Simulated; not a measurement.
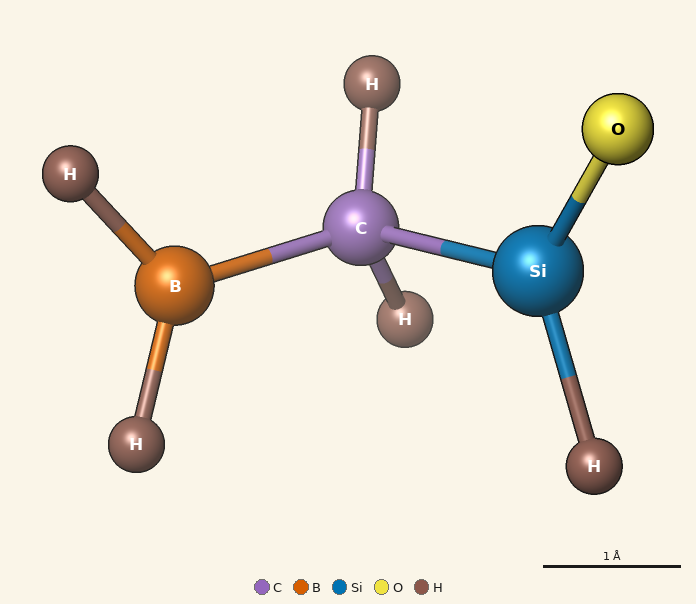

Distant atoms are faded towards the background colour. The geometry was computed by an optimisation with PBE0-D4/def2-TZVP. No frequency run is at hand to confirm it as a minimum. Masses are those of the most abundant isotopes; constants are for the rigid equilibrium geometry.

Classify the rotor and give the rotational constants (cm⁻¹).

Answer. An asymmetric top (C1): A = 0.526, B = 0.115, C = 0.111 cm⁻¹. Ray's parameter κ is −0.98, close to the prolate limit.

The PBE0-D4/def2-TZVP run behind this (9 atoms in its input) took 27 s of wall time on 2 threads of Arm Neoverse V2. The host was shared, and the program was a development build.
